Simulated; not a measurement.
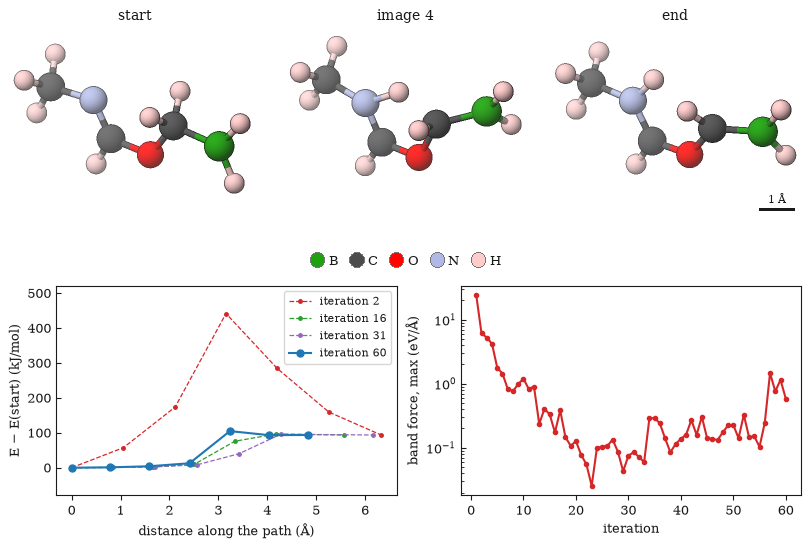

A nudged-elastic-band calculation for C₃H₈BNO. Images are numbered from 0 (start) to 6 (end). The plot follows the band through its iterations. A ball-and-stick model, seen at a tilt.

Level of theory: RKS PBE0-D4/def2-SVP. Set-up: 5 movable images; climbing image; force threshold 0.05 eV/Å; iteration limit 60; starting path through a guess of the saddle point.

> Did the band converge, and can the barrier be trusted?

The result isn't final. The band hadn't converged when the run stopped after 60 iterations. The largest component of the band force went from 24 to 0.59 eV/Å. The barrier read from it is provisional: over the last two iterations the highest image moved from 106.4 kJ/mol to 104.9 kJ/mol. The first iteration put the highest image at 803.8 kJ/mol. The highest point, image 4, lies 104.9 kJ/mol above the start and 11.1 kJ/mol above the end; the end is at +93.7 kJ/mol relative to the start.

Cost: 15 min on 2 threads of Intel(R) Xeon(R) Platinum 8488C (Sapphire Rapids), on a shared host, peak memory 0.32 GiB.
